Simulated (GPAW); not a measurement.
AlNH₄: property calculation

AlNH₄ (AlH2(NH2)), SMILES [H][Al]([H])[NH2], computed with PBE/dzp, RKS, scalar-relativistic datasets (GPAW 26.7.0).

The geometry comes from this level: GFN2-xTB.

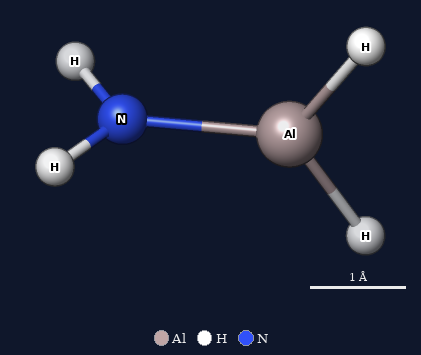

Figure 1. The structure (ball-and-stick view, seen at a tilt). Sticks mark near contacts. Bond lengths as drawn: Al–H 1.54 Å, Al–N 1.78 Å and H–N 1.01 Å.

### Input (AlH4N.py)
```python
import numpy as np
from ase.io import read
from ase.units import Debye
from gpaw import GPAW

# Atomic positions
atoms = read('AlH4N.xyz')
atoms.center(vacuum=4.5)

# Ground state
calc = GPAW(mode='lcao', basis='dzp', h=0.18, xc='PBE', maxiter=150, txt='-')
atoms.calc = calc

energy = atoms.get_potential_energy()
print(f'Energy                  {energy:.5f} eV')
forces = atoms.get_forces()
print('Forces (eV/Ang)')
for symbol, f in zip(atoms.symbols, forces):
    print(f'{symbol:2} {f[0]:9.4f} {f[1]:9.4f} {f[2]:9.4f}')
dipole = atoms.get_dipole_moment() / Debye
print(f'Dipole                  {np.linalg.norm(dipole):.3f} D')
homo, lumo = calc.get_homo_lumo()
print(f'HOMO: {homo:.3f} eV')
print(f'LUMO                    {lumo:.3f} eV')
print(f'Gap                     {lumo - homo:.3f} eV')
```

### File AlH4N.xyz
```
6

Al     0.411220     0.709780     0.004090
H      1.951140     0.754090     0.040220
H     -0.317540     2.068550    -0.020570
N     -0.477760    -0.827010    -0.006690
H     -0.803830    -1.337930    -0.819770
H     -0.763230    -1.367490     0.802720
```

Launched with:
```bash
python3 AlH4N.py
```

### Output
```
__  _  _
 | _ |_)|_||  |
 |__||  | ||/\| - 26.7.0

units:  Angstrom and eV
cores:  1
OpenMP: False

Versions:
  Python: 3.12.14
  ASE:    3.29.0
  Numpy:  2.5.5
  Scipy:  1.18.1
  Libxc:  7.0.0

Input parameters:
  mode=LCAO(),
  basis={'default': 'dzp'},
  h=0.18,
  maxiter=150,
  xc=XC(name='PBE')
         .----------------------------.
        /|                            |
       / |                            |
      /  |                            |
     /   |                            |
    /    |                            |
   /     |                            |
  /      |                            |
 *       |                            |
 |       |        H                   |
 |       |         Al  H              |
 |       |     HN                     |
 |       |                            |
 |       .-----H----------------------.
 |      /                            /
 |     /                            /
 |    /                            /
 |   /                            /
 |  /                            /
 | /                            /
 |/                            /
 *----------------------------*

Atoms  # Å, Bohr magnetons
|   | symbol |        x |        y |        z |    initial magnetic moments |
|---|--------|----------|----------|----------|-----------------------------|
| 0 |     Al | 5.715050 | 6.577270 | 5.323860 | ( 0.0000,  0.0000,  0.0000) |
| 1 |      H | 7.254970 | 6.621580 | 5.359990 | ( 0.0000,  0.0000,  0.0000) |
| 2 |      H | 4.986290 | 7.936040 | 5.299200 | ( 0.0000,  0.0000,  0.0000) |
| 3 |      N | 4.826070 | 5.040480 | 5.313080 | ( 0.0000,  0.0000,  0.0000) |
| 4 |      H | 4.500000 | 4.529560 | 4.500000 | ( 0.0000,  0.0000,  0.0000) |
| 5 |      H | 4.540600 | 4.500000 | 6.122490 | ( 0.0000,  0.0000,  0.0000) |

Unit cell  # Å
| periodic |         x |         y |         z |   lengths |    angles |
|----------|-----------|-----------|-----------|-----------|-----------|
|       no | 11.754970 |  0.000000 |  0.000000 | 11.754970 | 90.000000 |
|       no |  0.000000 | 12.436040 |  0.000000 | 12.436040 | 90.000000 |
|       no |  0.000000 |  0.000000 | 10.622490 | 10.622490 | 90.000000 |

Number of symmetries: 1
Symmetry operations  # r_c * U_cc + t_c -> r_c
|   | kind |            matrix            |
|---|------|------------------------------|
| 0 |  E   |  1, 0, 0,  0, 1, 0,  0, 0, 1 |

BZ-sampling:
  Number of BZ points: 1
  Number of IBZ points: 1

  Monkhorst-Pack size: [1, 1, 1]
  Monkhorst-Pack shift: [0, 0, 0]

K-points  # in reciprocal-cell coordinates
|   |                                coordinates |     weight |
|---|--------------------------------------------|------------|
| 0 | (  0.00000000,   0.00000000,   0.00000000) | 1.00000000 |

basis functions: 46
Spin-components: 1 (collinear spins)
Bands:           12
Projectors:      22
Spin-degeneracy: 2
Datatype:        <class 'float'>

  Storage: CPU
  Wave functions: 4_416 bytes (4_416 per core)

Parallelization:
  kpt:    1
  domain: 1
  band:   1

Density:
  Valence electrons: 12.0
  Components: 1
  Grid points: [64 68 60]
  Charge: 0.0  # |e|

Potential:
  Grid points: [64 68 60]

species:
  Al:
    name:    Aluminium
    Z:       13.0
    valence: 3
    core:    10
    charge:  0.0  # [|e|]
    file:    Al.PBE.gz
    compensation charges:
      type: gauss
      rc: 0.34  # [Å]
      lmax: 2
    cutoffs:
      filter: 1.91  # [Å]
      core: 2.36  # [Å]
    projectors
    | kind |    occ | energy [eV] | rcut [Å] |
    |------|--------|-------------|----------|
    |   3s |  2.000 |      -7.753 |    1.085 |
    |   3p |  1.000 |      -2.712 |    1.085 |
    |    s |        |      19.459 |    1.085 |
    |    p |        |      24.499 |    1.085 |
    |    d |        |       0.000 |    1.085 |

    LCAO basis set for Al:
      Name: dzp
      File: Al.dzp.basis.gz
      Number of radial functions: 5
      Number of spherical harmonics: 13
        l=0, rc=7.8750 Bohr: 3s-sz confined orbital
        l=1, rc=10.4219 Bohr: 3p-sz confined orbital
        l=0, rc=4.6094 Bohr: 3s-dz split-valence wave
        l=1, rc=6.2812 Bohr: 3p-dz split-valence wave
        l=2, rc=10.4219 Bohr: d-type Gaussian polarization
      Number of RI-basis functions 0

  H:
    name:    Hydrogen
    Z:       1.0
    valence: 1
    core:    0
    charge:  0.0  # [|e|]
    file:    H.PBE.gz
    compensation charges:
      type: gauss
      rc: 0.15  # [Å]
      lmax: 2
    cutoffs:
      filter: 0.85  # [Å]
      core: 0.53  # [Å]
    projectors
    | kind |    occ | energy [eV] | rcut [Å] |
    |------|--------|-------------|----------|
    |   1s |  1.000 |      -6.494 |    0.476 |
    |    s |        |      20.717 |    0.476 |
    |    p |        |       0.000 |    0.476 |

    LCAO basis set for H:
      Name: dzp
      File: H.dzp.basis.gz
      Number of radial functions: 3
      Number of spherical harmonics: 5
        l=0, rc=6.4219 Bohr: 1s-sz confined orbital
        l=0, rc=3.6094 Bohr: 1s-dz split-valence wave
        l=1, rc=6.4219 Bohr: p-type Gaussian polarization
      Number of RI-basis functions 0

  N:
    name:    Nitrogen
    Z:       7.0
    valence: 5
    core:    2
    charge:  0.0  # [|e|]
    file:    N.PBE.gz
    compensation charges:
      type: gauss
      rc: 0.18  # [Å]
      lmax: 2
    cutoffs:
      filter: 1.11  # [Å]
      core: 0.96  # [Å]
    projectors
    | kind |    occ | energy [eV] | rcut [Å] |
    |------|--------|-------------|----------|
    |   2s |  2.000 |     -18.583 |    0.603 |
    |   2p |  3.000 |      -7.089 |    0.529 |
    |    s |        |       8.629 |    0.603 |
    |    p |        |      20.123 |    0.529 |
    |    d |        |       0.000 |    0.577 |

    LCAO basis set for N:
      Name: dzp
      File: N.dzp.basis.gz
      Number of radial functions: 5
      Number of spherical harmonics: 13
        l=0, rc=4.8594 Bohr: 2s-sz confined orbital
        l=1, rc=6.0625 Bohr: 2p-sz confined orbital
        l=0, rc=2.6094 Bohr: 2s-dz split-valence wave
        l=1, rc=3.2656 Bohr: 2p-dz split-valence wave
        l=2, rc=6.0625 Bohr: d-type Gaussian polarization
      Number of RI-basis functions 0

Reference energy: -8135.105418  # eV

eigensolver:
  <gpaw.new.lcao.eigensolver.LCAOEigensolver object at 0x7f586b651700>
density mixing:
  MSR1-Mixer
  Pratt-step length: 0.05
  Maximum mixing coefficient: 0.75
  Old densities: 10
  SVD Regularization: 0.005
  Good broyden scale: 1.0
  Trust region scale: 1.0
  Backstep threshold: 4.0
  History deletion threshold: 6.0
  Fourier metric: weight=20.0, sigma=0.015

occupation numbers:
  # Zero width

FastPoissonSolver using
    Stencil: 6*3+1=19 point O(h^6) finite-difference Laplacian
    FFT axes: []
    FST axes: [np.int64(2), np.int64(0), np.int64(1)]

xc functional:
  name: PBE with 2 nearest neighbor stencil
interpolation: tri-quintic # 5. degree polynomial

         .----------------------------.
        /|                            |
       / |                            |
      /  |                            |
     /   |                            |
    /    |                            |
   /     |                            |
  /      |                            |
 *       |                            |
 |       |        H                   |
 |       |         Al  H              |
 |       |     HN                     |
 |       |                            |
 |       .-----H----------------------.
 |      /                            /
 |     /                            /
 |    /                            /
 |   /                            /
 |  /                            /
 | /                            /
 |/                            /
 *----------------------------*

Atoms  # Å, Bohr magnetons
|   | symbol |        x |        y |        z |    initial magnetic moments |
|---|--------|----------|----------|----------|-----------------------------|
| 0 |     Al | 5.715050 | 6.577270 | 5.323860 | ( 0.0000,  0.0000,  0.0000) |
| 1 |      H | 7.254970 | 6.621580 | 5.359990 | ( 0.0000,  0.0000,  0.0000) |
| 2 |      H | 4.986290 | 7.936040 | 5.299200 | ( 0.0000,  0.0000,  0.0000) |
| 3 |      N | 4.826070 | 5.040480 | 5.313080 | ( 0.0000,  0.0000,  0.0000) |
| 4 |      H | 4.500000 | 4.529560 | 4.500000 | ( 0.0000,  0.0000,  0.0000) |
| 5 |      H | 4.540600 | 4.500000 | 6.122490 | ( 0.0000,  0.0000,  0.0000) |

Unit cell  # Å
| periodic |         x |         y |         z |   lengths |    angles |
|----------|-----------|-----------|-----------|-----------|-----------|
|       no | 11.754970 |  0.000000 |  0.000000 | 11.754970 | 90.000000 |
|       no |  0.000000 | 12.436040 |  0.000000 | 12.436040 | 90.000000 |
|       no |  0.000000 |  0.000000 | 10.622490 | 10.622490 | 90.000000 |

Number of symmetries: 1
Symmetry operations  # r_c * U_cc + t_c -> r_c
|   | kind |            matrix            |
|---|------|------------------------------|
| 0 |  E   |  1, 0, 0,  0, 1, 0,  0, 0, 1 |

BZ-sampling:
  Number of BZ points: 1
  Number of IBZ points: 1

  Monkhorst-Pack size: [1, 1, 1]
  Monkhorst-Pack shift: [0, 0, 0]

K-points  # in reciprocal-cell coordinates
|   |                                coordinates |     weight |
|---|--------------------------------------------|------------|
| 0 | (  0.00000000,   0.00000000,   0.00000000) | 1.00000000 |

basis functions: 46
Spin-components: 1 (collinear spins)
Bands:           12
Projectors:      22
Spin-degeneracy: 2
Datatype:        <class 'float'>

  Storage: CPU
  Wave functions: 4_416 bytes (4_416 per core)

Parallelization:
  kpt:    1
  domain: 1
  band:   1

Density:
  Valence electrons: 12.0
  Components: 1
  Grid points: [64 68 60]
  Charge: 0.0  # |e|

Potential:
  Grid points: [64 68 60]

species:
  Al:
    name:    Aluminium
    Z:       13.0
    valence: 3
    core:    10
    charge:  0.0  # [|e|]
    file:    Al.PBE.gz
    compensation charges:
      type: gauss
      rc: 0.34  # [Å]
      lmax: 2
    cutoffs:
      filter: 1.91  # [Å]
      core: 2.36  # [Å]
    projectors
    | kind |    occ | energy [eV] | rcut [Å] |
    |------|--------|-------------|----------|
    |   3s |  2.000 |      -7.753 |    1.085 |
    |   3p |  1.000 |      -2.712 |    1.085 |
    |    s |        |      19.459 |    1.085 |
    |    p |        |      24.499 |    1.085 |
    |    d |        |       0.000 |    1.085 |

    LCAO basis set for Al:
      Name: dzp
      File: Al.dzp.basis.gz
      Number of radial functions: 5
      Number of spherical harmonics: 13
        l=0, rc=7.8750 Bohr: 3s-sz confined orbital
        l=1, rc=10.4219 Bohr: 3p-sz confined orbital
        l=0, rc=4.6094 Bohr: 3s-dz split-valence wave
        l=1, rc=6.2812 Bohr: 3p-dz split-valence wave
        l=2, rc=10.4219 Bohr: d-type Gaussian polarization
      Number of RI-basis functions 0

  H:
    name:    Hydrogen
    Z:       1.0
    valence: 1
    core:    0
    charge:  0.0  # [|e|]
    file:    H.PBE.gz
    compensation charges:
      type: gauss
      rc: 0.15  # [Å]
      lmax: 2
    cutoffs:
      filter: 0.85  # [Å]
      core: 0.53  # [Å]
    projectors
    | kind |    occ | energy [eV] | rcut [Å] |
    |------|--------|-------------|----------|
    |   1s |  1.000 |      -6.494 |    0.476 |
    |    s |        |      20.717 |    0.476 |
    |    p |        |       0.000 |    0.476 |

    LCAO basis set for H:
      Name: dzp
      File: H.dzp.basis.gz
      Number of radial functions: 3
      Number of spherical harmonics: 5
        l=0, rc=6.4219 Bohr: 1s-sz confined orbital
        l=0, rc=3.6094 Bohr: 1s-dz split-valence wave
        l=1, rc=6.4219 Bohr: p-type Gaussian polarization
      Number of RI-basis functions 0

  N:
    name:    Nitrogen
    Z:       7.0
    valence: 5
    core:    2
    charge:  0.0  # [|e|]
    file:    N.PBE.gz
    compensation charges:
      type: gauss
      rc: 0.18  # [Å]
      lmax: 2
    cutoffs:
      filter: 1.11  # [Å]
      core: 0.96  # [Å]
    projectors
    | kind |    occ | energy [eV] | rcut [Å] |
    |------|--------|-------------|----------|
    |   2s |  2.000 |     -18.583 |    0.603 |
    |   2p |  3.000 |      -7.089 |    0.529 |
    |    s |        |       8.629 |    0.603 |
    |    p |        |      20.123 |    0.529 |
    |    d |        |       0.000 |    0.577 |

    LCAO basis set for N:
      Name: dzp
      File: N.dzp.basis.gz
      Number of radial functions: 5
      Number of spherical harmonics: 13
        l=0, rc=4.8594 Bohr: 2s-sz confined orbital
        l=1, rc=6.0625 Bohr: 2p-sz confined orbital
        l=0, rc=2.6094 Bohr: 2s-dz split-valence wave
        l=1, rc=3.2656 Bohr: 2p-dz split-valence wave
        l=2, rc=6.0625 Bohr: d-type Gaussian polarization
      Number of RI-basis functions 0

Reference energy: -8135.105418  # eV

eigensolver:
  <gpaw.new.lcao.eigensolver.LCAOEigensolver object at 0x7f5869543830>
density mixing:
  MSR1-Mixer
  Pratt-step length: 0.05
  Maximum mixing coefficient: 0.75
  Old densities: 10
  SVD Regularization: 0.005
  Good broyden scale: 1.0
  Trust region scale: 1.0
  Backstep threshold: 4.0
  History deletion threshold: 6.0
  Fourier metric: weight=20.0, sigma=0.015

occupation numbers:
  # Zero width

FastPoissonSolver using
    Stencil: 6*3+1=19 point O(h^6) finite-difference Laplacian
    FFT axes: []
    FST axes: [np.int64(2), np.int64(0), np.int64(1)]

xc functional:
  name: PBE with 2 nearest neighbor stencil
interpolation: tri-quintic # 5. degree polynomial

Initialization done in: 20.373 s

convergence criteria:
- Maximum [total energy] change in last 3 cyles: 0.0005 eV / valence electron
- Maximum integral of absolute [dens]ity change: 0.0001 electrons / valence electron
- Maximum integral of absolute [eigenst]ate change: 4e-08 eV^2 / valence electron
maximum number of iterations: 150

SCF iterations
|iter     |     time |      energy | eigst |  dens |
|---------|----------|-------------|-------|-------|
|iter:   1| 00:00:21 |  -27.489413 |      c|       |
|iter:   2| 00:00:24 |  -26.835360 |      c| -0.50 |
|iter:   3| 00:00:26 |  -24.370715 |      c| -0.54 |
|iter:   4| 00:00:29 |  -24.319333 |      c| -1.15 |
|iter:   5| 00:00:31 |  -24.309506 |      c| -1.56 |
|iter:   6| 00:00:33 |  -24.309629 |      c| -2.10 |
|iter:   7| 00:00:36 |  -24.309632c|      c| -2.85 |
|iter:   8| 00:00:39 |  -24.309631c|      c| -3.71 |
|iter:   9| 00:00:41 |  -24.309631c|      c| -4.43c|

Converged in 9 steps
SCF loop duration: 20.630 s (2.292 s/step)
Energy contributions relative to reference atoms: (reference = -8135.105418)

Energy contributions:
  Kinetic:          26.471740
  Coulomb:         -26.142813
  Zero:              0.244458
  External:          0.000000
  Xc:              -24.883016
  Entropy:           0.000000
  Spinorbit:         0.000000
  ----------------------------
  Free energy:     -24.309631
  Extrapolated:    -24.309631

dipole moment: (-0.126009, -0.217696, -0.001390)  # |e|*Ang

Fermi level: -3.540
Eigenvalues  # (at kpt = [0.000, 0.000, 0.000])
| band index |      eig [eV] | occ [0-2] |
|------------|---------------|-----------|
|          0 |       -20.115 |     2.000 |
|          1 |       -11.227 |     2.000 |
|          2 |       -10.666 |     2.000 |
|          3 |        -8.244 |     2.000 |
|          4 |        -7.061 |     2.000 |
|          5 |        -5.168 |     2.000 |
|          6 |        -1.912 |     0.000 |
|          7 |         0.361 |     0.000 |
|          8 |         1.929 |     0.000 |
|          9 |         3.129 |     0.000 |
|         10 |         3.137 |     0.000 |
|         11 |         3.329 |     0.000 |

Gap: 3.256 eV
Transition (v -> c):
  (s=0, k=0, n=5, [0.00, 0.00, 0.00]) -> (s=0, k=0, n=6, [0.00, 0.00, 0.00])
No difference between direct/indirect transitions
vacuum-level: 0.000  # V
Energy                  -24.30963 eV

Forces  # eV/Ang
|        x |        y |        z |
|----------|----------|----------|
| -0.06358 | -0.08065 | -0.00158 |  # Al   0
|  0.84836 | -0.01890 |  0.04879 |  # H    1
| -0.42774 |  0.68513 | -0.04249 |  # H    2
| -0.01431 | -0.03599 |  0.00903 |  # N    3
| -0.20350 | -0.21323 | -0.70193 |  # H    4
| -0.09023 | -0.28353 |  0.69373 |  # H    5

Force computation time: 0.854  # s
Forces (eV/Ang)
Al   -0.0636   -0.0806   -0.0016
H     0.8484   -0.0189    0.0488
H    -0.4277    0.6851   -0.0425
N    -0.0143   -0.0360    0.0090
H    -0.2035   -0.2132   -0.7019
H    -0.0902   -0.2835    0.6937
Dipole                  1.208 D
HOMO: -5.168 eV
LUMO                    -1.912 eV
Gap                     3.256 eV
```

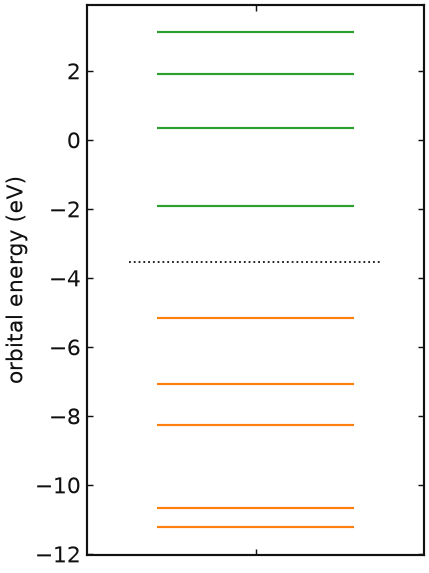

Figure 2. Orbital energies near the frontier; the dotted line parts filled from empty levels, and levels within 0.02 eV of each other stand side by side. Highest filled −5.17 eV, lowest empty −1.91 eV, 3.26 eV apart.

### Summary

```json
{"quantity": "outcome", "value": "converged"}
{"quantity": "energy relative to the program's reference atoms", "value": "−24.3096 eV"}
{"quantity": "basis functions", "value": "46"}
{"quantity": "largest force", "value": "0.850 eV/Å"}
{"quantity": "HOMO", "value": "−5.17 eV"}
{"quantity": "LUMO", "value": "−1.91 eV"}
{"quantity": "dipole moment", "value": "1.21 D"}
{"quantity": "hardware", "value": "1 thread of AMD EPYC (Zen 3), 189 GiB of memory available, shared host"}
{"quantity": "wall time", "value": "44 s"}
{"quantity": "peak memory", "value": "0.63 GiB"}
```
